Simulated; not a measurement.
## Molecular dynamics of C$_{2}$H$_{5}$FN$_{2}$S (part 2 of 4)

C$_{2}$H$_{5}$FN$_{2}$S; UKS PBE0-D4/STO-3G. It belongs to a series of runs on one base structure; here: dynamics from the last frame of an earlier run.

Geometry of the input (Å):
```
N  -1.4952  -0.9465  0.7750
C  -0.2133  -0.2065  0.9709
S  1.5623  -0.6497  0.9423
C  0.6089  0.6465  -0.1828
N  0.3387  0.3461  -1.7110
F  1.2493  1.7759  0.2131
H  -1.5298  -1.7292  1.3256
H  -1.6812  -1.3027  -0.1748
H  -0.2475  0.2293  1.9236
H  -0.0184  1.5186  -1.8954
H  1.2896  0.3481  -2.2346
```

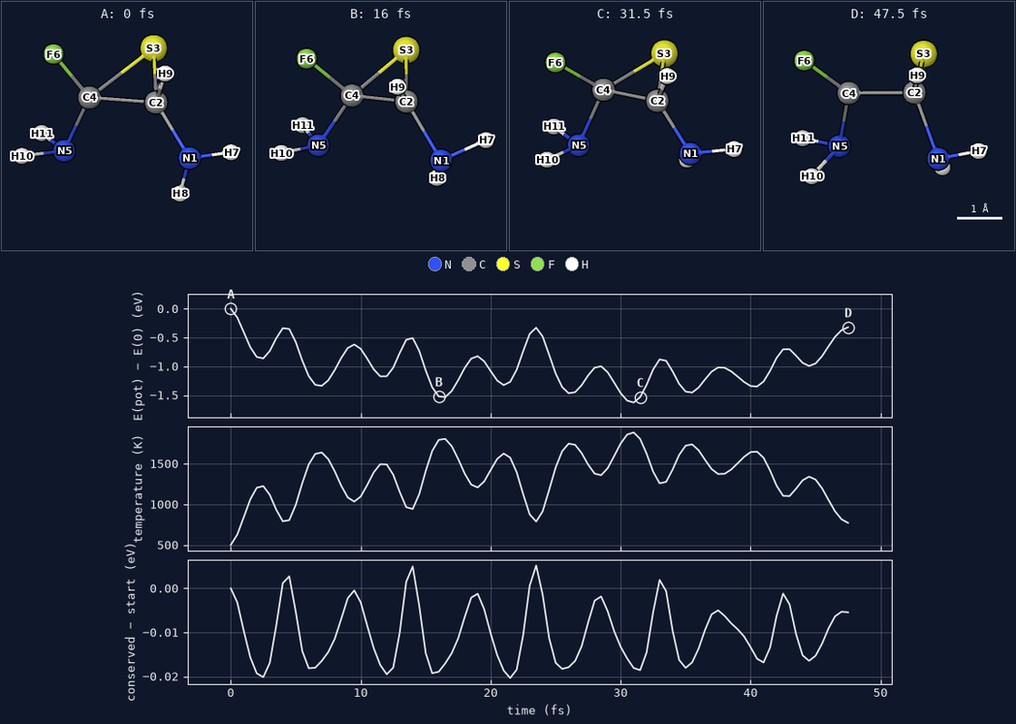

Fig. 1: Frames of the molecular dynamics (ball-and-stick, seen at a tilt) above the curves, on which the letters mark them. The trajectory kept here has 96 frames over 47.5 fs. The temperature starts at 500 K, ranges from 500 to 1884 K and averages 1425 K over the second half. The potential energy ends 0.322 eV below its first value. The conserved quantity stays within 0.026 eV. After an unweighted best fit of the last frame on the first, the root-mean-square displacement is 0.41 Å, and H8 has moved furthest (0.69 Å).

```
Total energy: -18448.90305355 eV, -677.9846821023 hartree
Atom 0 at    -1.282189    -0.822628     0.496386 Å, force     1.497292     4.182199     0.407631 eV/Å
Atom 1 at    -0.027534    -0.054369     1.108558 Å, force    -2.791848    -0.273248    -5.792128 eV/Å
Atom 2 at     1.480806    -0.893759     0.916439 Å, force     1.653461     2.182711    -1.071190 eV/Å
Atom 3 at     0.663770     0.762959    -0.094743 Å, force     1.393126    -3.849703     2.643928 eV/Å
Atom 4 at     0.315075     0.150277    -1.443374 Å, force    -2.479651     4.794378    -2.002707 eV/Å
Atom 5 at     1.096347     2.068561     0.111415 Å, force    -0.110716    -1.511026    -0.514825 eV/Å
Atom 6 at    -1.571255    -1.292923     1.334648 Å, force    -1.160486    -2.124289     1.928730 eV/Å
Atom 7 at    -0.856007    -1.521251    -0.130064 Å, force     0.563912    -0.964520    -0.381994 eV/Å
Atom 8 at    -0.315799     0.543468     1.926523 Å, force    -0.513009     0.988232     2.062531 eV/Å
Atom 9 at    -0.545161     0.964697    -1.758272 Å, force     2.930456    -3.294975     0.718425 eV/Å
Atom 10 at     1.077887     0.417805    -2.224641 Å, force    -0.982537    -0.129758     2.001600 eV/Å
Dipole moment:     0.130504     0.175293    -0.067794 e Å
```

## Trajectory as extended XYZ (Å, eV, eV/Å), 69 of the 96 frames kept, from step=0 to step=95
```
11
Properties=species:S:1:pos:R:3:forces:R:3 step=0 time_fs=0.0 energy=-18448.58103 temperature=500.0
N    -1.4952   -0.9465    0.7750    0.8651   4.9009  -2.9730
C    -0.2133   -0.2065    0.9709    0.3780   0.0726  -2.7917
S     1.5623   -0.6497    0.9423   -0.7162  -0.9295  -2.7040
C     0.6089    0.6465   -0.1828    1.2434  -5.3040   2.5443
N     0.3387    0.3461   -1.7110   -1.5864   5.4025   1.3970
F     1.2493    1.7759    0.2131   -0.7744   2.3523  -0.8001
H    -1.5298   -1.7292    1.3256    0.0606  -4.4037   3.6930
H    -1.6812   -1.3027   -0.1748    0.5663   0.1560  -1.0039
H    -0.2475    0.2293    1.9236   -1.1165   2.0349   1.9230
H    -0.0184    1.5186   -1.8954    1.2845  -4.6153  -0.1657
H     1.2896    0.3481   -2.2346   -0.2045   0.3333   0.8810
11
Properties=species:S:1:pos:R:3:forces:R:3 step=1 time_fs=0.5 energy=-18448.73312 temperature=628.0
N    -1.4949   -0.9437    0.7761    0.5380   4.2831  -3.1252
C    -0.2178   -0.2083    0.9694    0.6965   0.4460  -2.1032
S     1.5638   -0.6486    0.9427   -0.8191  -0.9396  -2.7066
C     0.6057    0.6441   -0.1829    1.2881  -5.2276   2.5651
N     0.3378    0.3494   -1.7107   -1.6933   5.2267   1.5548
F     1.2507    1.7737    0.2121   -0.8360   2.2983  -0.8141
H    -1.5344   -1.7407    1.3143    0.1373  -4.0954   3.6430
H    -1.6626   -1.3258   -0.1741    0.6056   0.4079  -0.8558
H    -0.2432    0.2402    1.9308   -1.1319   1.7249   1.3262
H    -0.0016    1.5072   -1.8971    1.0740  -4.3514  -0.1653
H     1.2838    0.3566   -2.2224    0.1408   0.2270   0.6812
11
Properties=species:S:1:pos:R:3:forces:R:3 step=3 time_fs=1.5 energy=-18449.24892 temperature=1060.6
N    -1.4942   -0.9361    0.7767   -0.3162   0.9534  -2.1992
C    -0.2265   -0.2114    0.9654    1.3901   1.4203  -0.3035
S     1.5664   -0.6468    0.9428   -1.0309  -0.9468  -2.6783
C     0.6000    0.6362   -0.1814    1.3872  -4.9086   2.5363
N     0.3352    0.3587   -1.7094   -1.5510   4.0340   1.9840
F     1.2534    1.7701    0.2098   -0.9998   2.0959  -0.8546
H    -1.5425   -1.7904    1.3164    0.3973  -1.3908   2.0897
H    -1.6210   -1.3686   -0.1783    0.6670   0.8760  -0.3679
H    -0.2429    0.2734    1.9530   -1.1209   0.8691  -0.2262
H     0.0390    1.4543   -1.9019    0.3631  -2.9428  -0.2632
H     1.2738    0.3747   -2.1936    0.8139  -0.0596   0.2829
11
Properties=species:S:1:pos:R:3:forces:R:3 step=4 time_fs=2.0 energy=-18449.41950 temperature=1204.1
N    -1.4939   -0.9319    0.7764   -0.7261  -0.9061  -1.6373
C    -0.2305   -0.2126    0.9631    1.7263   1.9082   0.5585
S     1.5676   -0.6459    0.9425   -1.1400  -0.9463  -2.6467
C     0.5976    0.6307   -0.1799    1.4355  -4.6607   2.4792
N     0.3334    0.3644   -1.7083   -1.1722   2.7776   2.2707
F     1.2545    1.7687    0.2085   -1.0980   1.9520  -0.8785
H    -1.5453   -1.8221    1.3261    0.5264   0.1773   1.1600
H    -1.5978   -1.3871   -0.1821    0.6621   1.0680  -0.0840
H    -0.2467    0.2937    1.9642   -1.0903   0.4364  -0.9391
H     0.0611    1.4162   -1.9051   -0.1840  -1.5662  -0.4115
H     1.2714    0.3837   -2.1780    1.0602  -0.2404   0.1287
11
Properties=species:S:1:pos:R:3:forces:R:3 step=6 time_fs=3.0 energy=-18449.31486 temperature=1116.2
N    -1.4938   -0.9242    0.7751   -1.2659  -3.6884  -0.9343
C    -0.2373   -0.2137    0.9592    2.2498   2.7096   1.8877
S     1.5697   -0.6445    0.9414   -1.3530  -0.9483  -2.5465
C     0.5937    0.6170   -0.1754    1.5123  -3.9717   2.2582
N     0.3295    0.3771   -1.7047    0.3586  -1.4788   3.1106
F     1.2563    1.7666    0.2055   -1.3132   1.5944  -0.9242
H    -1.5468   -1.8811    1.3519    0.6784   2.4748  -0.2329
H    -1.5469   -1.4161   -0.1896    0.5476   1.3264   0.4179
H    -0.2621    0.3365    1.9785   -0.9652  -0.2711  -1.9393
H     0.1023    1.3335   -1.9151   -1.6477   2.8867  -1.0798
H     1.2745    0.3996   -2.1460    1.1983  -0.6337  -0.0174
11
Properties=species:S:1:pos:R:3:forces:R:3 step=7 time_fs=3.5 energy=-18449.09403 temperature=933.7
N    -1.4940   -0.9212    0.7741   -1.3615  -4.5282  -0.7750
C    -0.2401   -0.2135    0.9577    2.4017   2.9931   2.3248
S     1.5706   -0.6439    0.9406   -1.4497  -0.9556  -2.4762
C     0.5922    0.6089   -0.1724    1.5412  -3.5264   2.0962
N     0.3275    0.3832   -1.7022    1.3359  -4.0456   3.6360
F     1.2570    1.7658    0.2039   -1.4235   1.3889  -0.9400
H    -1.5452   -1.9029    1.3647    0.6956   3.1402  -0.6654
H    -1.5193   -1.4259   -0.1922    0.4404   1.3814   0.5909
H    -0.2734    0.3573    1.9792   -0.8706  -0.5209  -2.2035
H     0.1180    1.2996   -1.9235   -2.3808   5.4745  -1.5757
H     1.2804    0.4055   -2.1301    1.0711  -0.8015  -0.0121
11
Properties=species:S:1:pos:R:3:forces:R:3 step=8 time_fs=4.0 energy=-18448.91885 temperature=791.4
N    -1.4945   -0.9190    0.7730   -1.3437  -5.0483  -0.6897
C    -0.2423   -0.2126    0.9567    2.4709   3.1900   2.6134
S     1.5715   -0.6433    0.9395   -1.5359  -0.9696  -2.3904
C     0.5910    0.6001   -0.1690    1.5700  -3.0158   1.9117
N     0.3258    0.3886   -1.6990    2.1557  -5.9542   4.0271
F     1.2575    1.7653    0.2021   -1.5306   1.1728  -0.9460
H    -1.5419   -1.9172    1.3758    0.6804   3.5407  -0.9557
H    -1.4907   -1.4325   -0.1933    0.3071   1.3818   0.6938
H    -0.2867    0.3768    1.9746   -0.7576  -0.6958  -2.3167
H     0.1279    1.2787   -1.9357   -2.8535   7.3108  -1.9751
H     1.2888    0.4095   -2.1141    0.8372  -0.9125   0.0274
11
Properties=species:S:1:pos:R:3:forces:R:3 step=10 time_fs=5.0 energy=-18449.15966 temperature=992.8
N    -1.4960   -0.9172    0.7705   -1.0146  -5.2857  -0.6255
C    -0.2454   -0.2091    0.9563    2.3695   3.3057   2.7654
S     1.5727   -0.6424    0.9369   -1.6713  -1.0210  -2.1683
C     0.5895    0.5809   -0.1612    1.6484  -1.8397   1.5306
N     0.3235    0.3964   -1.6906    2.5681  -5.1843   3.4415
F     1.2579    1.7646    0.1982   -1.7217   0.7320  -0.9187
H    -1.5306   -1.9200    1.3909    0.5762   3.7179  -1.2011
H    -1.4317   -1.4358   -0.1904   -0.0051   1.2138   0.6717
H    -0.3186    0.4106    1.9489   -0.4957  -0.8071  -2.1146
H     0.1272    1.2900   -1.9743   -2.4480   6.0730  -1.5107
H     1.3109    0.4108   -2.0819    0.1942  -0.9046   0.1296
11
Properties=species:S:1:pos:R:3:forces:R:3 step=11 time_fs=5.5 energy=-18449.47989 temperature=1260.4
N    -1.4971   -0.9177    0.7691   -0.7299  -5.0348  -0.6336
C    -0.2462   -0.2063    0.9570    2.2129   3.2115   2.6314
S     1.5732   -0.6421    0.9354   -1.7195  -1.0581  -2.0320
C     0.5893    0.5706   -0.1568    1.6968  -1.2090   1.3487
N     0.3230    0.3988   -1.6855    2.2573  -3.1260   2.4886
F     1.2578    1.7644    0.1960   -1.8013   0.5165  -0.8880
H    -1.5228   -1.9080    1.3943    0.4960   3.5269  -1.1696
H    -1.4020   -1.4329   -0.1866   -0.1673   1.0479   0.5511
H    -0.3364    0.4247    1.9282   -0.3599  -0.7316  -1.8047
H     0.1176    1.3192   -1.9996   -1.7418   3.6534  -0.6487
H     1.3230    0.4082   -2.0654   -0.1434  -0.7967   0.1567
11
Properties=species:S:1:pos:R:3:forces:R:3 step=13 time_fs=6.5 energy=-18449.90227 temperature=1620.2
N    -1.4996   -0.9212    0.7659    0.0040  -3.7307  -0.8448
C    -0.2465   -0.1988    0.9598    1.7527   2.6890   1.9511
S     1.5737   -0.6417    0.9318   -1.7772  -1.1507  -1.7137
C     0.5898    0.5495   -0.1472    1.7815   0.0398   0.9772
N     0.3232    0.4024   -1.6741    1.4578   0.5452   0.5399
F     1.2568    1.7642    0.1914   -1.9237   0.1119  -0.8081
H    -1.5039   -1.8596    1.3929    0.2987   2.4981  -0.7187
H    -1.3441   -1.4202   -0.1753   -0.4653   0.5796   0.1423
H    -0.3744    0.4479    1.8750   -0.1253  -0.2850  -0.7880
H     0.0876    1.3980   -2.0526   -0.2943  -0.8185   1.1472
H     1.3456    0.3976   -2.0313   -0.7089  -0.4787   0.1157
11
Properties=species:S:1:pos:R:3:forces:R:3 step=14 time_fs=7.0 energy=-18449.92015 temperature=1636.9
N    -1.5009   -0.9240    0.7642    0.4130  -2.6276  -1.1461
C    -0.2462   -0.1942    0.9618    1.4857   2.2694   1.4369
S     1.5737   -0.6416    0.9299   -1.7873  -1.2052  -1.5344
C     0.5906    0.5389   -0.1421    1.8059   0.6312   0.7668
N     0.3236    0.4042   -1.6682    1.1323   1.5939  -0.1405
F     1.2560    1.7641    0.1890   -1.9656  -0.0716  -0.7624
H    -1.4932   -1.8257    1.3892    0.1953   1.5886  -0.2318
H    -1.3167   -1.4115   -0.1689   -0.5900   0.2979  -0.1063
H    -0.3940    0.4582    1.8449   -0.0476   0.0806  -0.1209
H     0.0708    1.4368   -2.0760    0.2565  -2.2475   1.7922
H     1.3546    0.3903   -2.0138   -0.8982  -0.3097   0.0465
11
Properties=species:S:1:pos:R:3:forces:R:3 step=15 time_fs=7.5 energy=-18449.82418 temperature=1556.2
N    -1.5021   -0.9272    0.7622    0.8139  -1.2254  -1.6450
C    -0.2455   -0.1892    0.9641    1.2181   1.7796   0.8653
S     1.5737   -0.6417    0.9278   -1.7847  -1.2650  -1.3440
C     0.5918    0.5284   -0.1369    1.8135   1.1927   0.5303
N     0.3243    0.4062   -1.6623    0.8626   2.1801  -0.5946
F     1.2549    1.7640    0.1864   -1.9944  -0.2392  -0.7137
H    -1.4821   -1.7880    1.3850    0.1053   0.3977   0.4676
H    -1.2907   -1.4021   -0.1627   -0.6946   0.0028  -0.3488
H    -0.4137    0.4687    1.8145   -0.0049   0.5084   0.5879
H     0.0545    1.4703   -2.0951    0.6766  -3.1800   2.2457
H     1.3615    0.3824   -1.9962   -1.0114  -0.1517  -0.0508
11
Properties=species:S:1:pos:R:3:forces:R:3 step=17 time_fs=8.5 energy=-18449.43516 temperature=1228.3
N    -1.5040   -0.9340    0.7572    1.4666   1.9866  -3.1295
C    -0.2434   -0.1782    0.9692    0.7067   0.8493  -0.1168
S     1.5731   -0.6420    0.9233   -1.7363  -1.4018  -0.9391
C     0.5952    0.5083   -0.1261    1.7713   2.2240  -0.0260
N     0.3261    0.4115   -1.6509    0.4058   2.4678  -0.9727
F     1.2520    1.7637    0.1811   -2.0127  -0.5199  -0.6071
H    -1.4592   -1.7131    1.3821    0.0241  -2.3965   2.3023
H    -1.2439   -1.3839   -0.1534   -0.8430  -0.5698  -0.7062
H    -0.4530    0.4943    1.7595    0.0110   1.2955   1.7832
H     0.0277    1.5131   -2.1165    1.2118  -4.0437   2.7245
H     1.3679    0.3657   -1.9615   -1.0054   0.1085  -0.3126
11
Properties=species:S:1:pos:R:3:forces:R:3 step=18 time_fs=9.0 energy=-18449.26363 temperature=1084.8
N    -1.5046   -0.9370    0.7540    1.6859   3.2412  -3.7648
C    -0.2421   -0.1723    0.9717    0.4428   0.5757  -0.3474
S     1.5726   -0.6423    0.9210   -1.6869  -1.4791  -0.7300
C     0.5975    0.4988   -0.1207    1.7187   2.6942  -0.3411
N     0.3271    0.4148   -1.6454    0.1913   2.3481  -0.9676
F     1.2501    1.7635    0.1782   -2.0025  -0.6305  -0.5499
H    -1.4477   -1.6826    1.3878    0.0319  -3.4651   3.0532
H    -1.2235   -1.3765   -0.1511   -0.8859  -0.8234  -0.7836
H    -0.4727    0.5113    1.7378    0.0347   1.4864   2.0851
H     0.0183    1.5203   -2.1176    1.3665  -4.1530   2.8140
H     1.3675    0.3576   -1.9452   -0.8966   0.2054  -0.4679
11
Properties=species:S:1:pos:R:3:forces:R:3 step=20 time_fs=10.0 energy=-18449.27712 temperature=1095.6
N    -1.5049   -0.9413    0.7456    2.0200   3.6556  -3.4953
C    -0.2394   -0.1604    0.9765   -0.1895   0.6569  -0.1140
S     1.5713   -0.6433    0.9161   -1.5344  -1.6487  -0.3121
C     0.6030    0.4816   -0.1101    1.5458   3.5365  -1.0188
N     0.3291    0.4226   -1.6349   -0.1800   1.7339  -0.6494
F     1.2456    1.7628    0.1724   -1.9435  -0.7877  -0.4312
H    -1.4243   -1.6474    1.4217   -0.0160  -3.5732   2.8759
H    -1.1890   -1.3682   -0.1521   -0.9041  -1.2185  -0.7193
H    -0.5116    0.5560    1.7094    0.2495   1.1947   1.9158
H     0.0096    1.5050   -2.0996    1.4800  -3.8761   2.7476
H     1.3605    0.3430   -1.9162   -0.5279   0.3266  -0.7992
11
Properties=species:S:1:pos:R:3:forces:R:3 step=21 time_fs=10.5 energy=-18449.44790 temperature=1237.9
N    -1.5045   -0.9425    0.7405    2.1964   2.9101  -2.5128
C    -0.2380   -0.1542    0.9789   -0.5598   0.9541   0.2493
S     1.5704   -0.6440    0.9137   -1.4360  -1.7383  -0.1073
C     0.6062    0.4741   -0.1051    1.4252   3.9006  -1.3685
N     0.3302    0.4269   -1.6299   -0.2756   1.1801  -0.3209
F     1.2430    1.7623    0.1694   -1.8956  -0.8338  -0.3715
H    -1.4127   -1.6430    1.4494   -0.1248  -2.7112   1.8782
H    -1.1750   -1.3682   -0.1552   -0.8832  -1.3408  -0.5903
H    -0.5303    0.5829    1.7024    0.4465   0.7563   1.5419
H     0.0106    1.4832   -2.0806    1.4132  -3.4274   2.5622
H     1.3549    0.3368   -1.9044   -0.3064   0.3503  -0.9604
11
Properties=species:S:1:pos:R:3:forces:R:3 step=22 time_fs=11.0 energy=-18449.63361 temperature=1393.1
N    -1.5038   -0.9431    0.7349    2.3809   1.9244  -1.2834
C    -0.2368   -0.1479    0.9813   -0.9386   1.3186   0.6584
S     1.5695   -0.6448    0.9112   -1.3297  -1.8284   0.0928
C     0.6097    0.4673   -0.1004    1.2842   4.2182  -1.7150
N     0.3311    0.4315   -1.6249   -0.2404   0.3506   0.1568
F     1.2402    1.7617    0.1664   -1.8363  -0.8582  -0.3130
H    -1.4013   -1.6451    1.4817   -0.2728  -1.6376   0.6006
H    -1.1631   -1.3714   -0.1598   -0.8506  -1.4002  -0.4082
H    -0.5479    0.6117    1.6990    0.6739   0.2201   1.0915
H     0.0149    1.4532   -2.0556    1.2214  -2.6580   2.2267
H     1.3486    0.3315   -1.8949   -0.0919   0.3507  -1.1071
11
Properties=species:S:1:pos:R:3:forces:R:3 step=24 time_fs=12.0 energy=-18449.75309 temperature=1490.7
N    -1.5010   -0.9437    0.7233    2.7032   0.1765   0.8796
C    -0.2350   -0.1343    0.9866   -1.5984   1.9442   1.3155
S     1.5673   -0.6468    0.9063   -1.1168  -1.9982   0.4739
C     0.6175    0.4563   -0.0921    0.9595   4.6830  -2.3529
N     0.3329    0.4406   -1.6147    0.4966  -2.6854   1.7037
F     1.2338    1.7602    0.1602   -1.6876  -0.8429  -0.2043
H    -1.3809   -1.6587    1.5475   -0.5602   0.1883  -1.7245
H    -1.1453   -1.3878   -0.1714   -0.7773  -1.3137   0.0702
H    -0.5778    0.6694    1.6990    1.0970  -0.8388   0.2504
H     0.0315    1.3771   -1.9907    0.2602   0.3878   0.9100
H     1.3357    0.3233   -1.8841    0.2239   0.2992  -1.3215
11
Properties=species:S:1:pos:R:3:forces:R:3 step=25 time_fs=12.5 energy=-18449.60499 temperature=1364.7
N    -1.4990   -0.9438    0.7176    2.8175  -0.4227   1.5911
C    -0.2345   -0.1269    0.9897   -1.8308   2.1141   1.4814
S     1.5661   -0.6480    0.9039   -1.0207  -2.0713   0.6524
C     0.6217    0.4522   -0.0886    0.7917   4.8181  -2.6120
N     0.3339    0.4446   -1.6093    1.2707  -5.0662   2.7551
F     1.2303    1.7592    0.1571   -1.5997  -0.8026  -0.1550
H    -1.3725   -1.6657    1.5755   -0.6644   0.7793  -2.5252
H    -1.1393   -1.4008   -0.1772   -0.7422  -1.1757   0.3361
H    -0.5891    0.6959    1.7004    1.2489  -1.2607  -0.0611
H     0.0414    1.3382   -1.9541   -0.5700   2.8229  -0.0867
H     1.3299    0.3204   -1.8834    0.2990   0.2648  -1.3760
11
Properties=species:S:1:pos:R:3:forces:R:3 step=27 time_fs=13.5 energy=-18449.12014 temperature=964.7
N    -1.4934   -0.9444    0.7072    2.9326  -1.1296   2.3347
C    -0.2347   -0.1109    0.9966   -2.0375   2.0999   1.4347
S     1.5634   -0.6510    0.8992   -0.8693  -2.1773   0.9793
C     0.6306    0.4470   -0.0832    0.4985   4.8864  -2.9132
N     0.3367    0.4495   -1.5968    2.8995  -9.8260   4.4289
F     1.2227    1.7571    0.1507   -1.3959  -0.6470  -0.0576
H    -1.3608   -1.6734    1.6120   -0.7859   1.4050  -3.3882
H    -1.1324   -1.4349   -0.1858   -0.6636  -0.7688   0.8305
H    -0.6024    0.7390    1.7021    1.3885  -1.7870  -0.4123
H     0.0548    1.2872   -1.8839   -2.2867   7.7037  -1.8697
H     1.3205    0.3162   -1.8918    0.3199   0.2406  -1.3672
```

Cost: the PBE0-D4/STO-3G dynamics run behind this (11 atoms in its input) took 10 min of wall time on one thread of Intel Xeon Platinum 8259CL (Skylake/Cascade Lake), with a peak memory of 0.17 GiB. The command was `dft run input.yaml --threads 1 --pin off --max-ram 2048MiB --backend cpu --events-out ev --progress --plain --runs-dir out`. The host was shared with other jobs. The program was a development build.
